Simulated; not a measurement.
```xyz
7

B     0.2934   -1.6063    0.7068
C     0.9605   -0.3997    0.8260
O    -1.2068    0.5617   -1.4267
H    -0.7213    0.2973   -0.6334
H    -2.0341    0.9258   -1.1056
H     0.8985    0.1952    1.7326
H     1.6156   -0.0311    0.0413
```

Geometry: PBE0-D4/def2-TZVP; at this geometry the atoms fall into two loosely joined parts.

Theory: UKS PBE0-D4/def2-TZVPP.

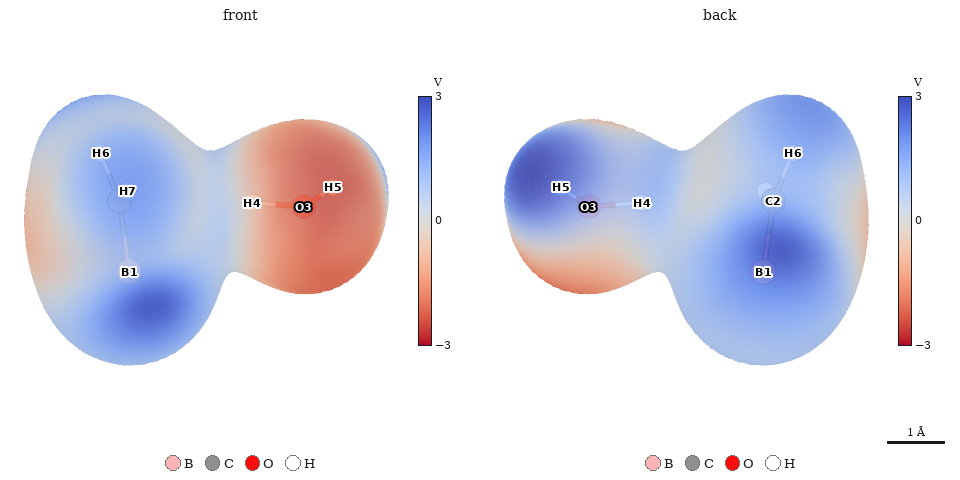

CH$_{4}$BO (doublet). The electrostatic potential painted on the density surface at 0.004 e/bohr³, seen from the front and from behind; red is negative and blue positive.

> Where is the surface potential most negative and most positive?

The most negative region (about −2.2 V) lies over O3, the most positive (about +2.8 V) over B1 and H5. O3 is a likely acceptor of a hydrogen bond.

Time and hardware: the PBE0-D4/def2-TZVPP run behind this (7 atoms in its input) took 3.7 s on 2 threads of Arm Neoverse V1. The host was shared, and the program was a development build.
